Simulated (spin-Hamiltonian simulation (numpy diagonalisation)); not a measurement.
# Trapped hydrogen: spin levels against field

Levels of a spin Hamiltonian for a trapped hydrogen atom with the field along y. Spin S = 1/2; g = 2.0026; A(¹H) = 1424, 1420 and 1422 MHz along x, y and z.

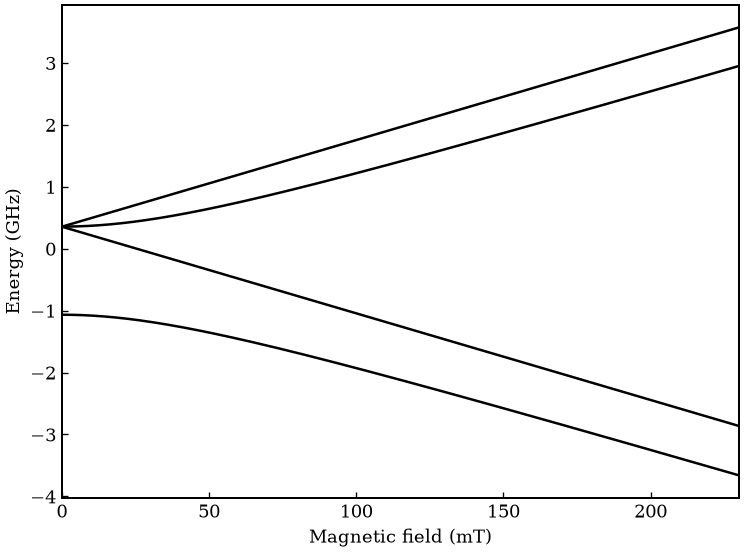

The diagram has 4 levels: 2S + 1 = 2 for the electron spin times 2I + 1 = 2 for the ¹H nucleus. At zero field they fall into four groups between 0 and 1420 MHz above the lowest. The splitting comes from the hyperfine coupling alone. Towards strong fields the slopes approach ±g μ_B/2h = ±14.0 GHz/T.

Unless a measurement is named, the values are calculated.
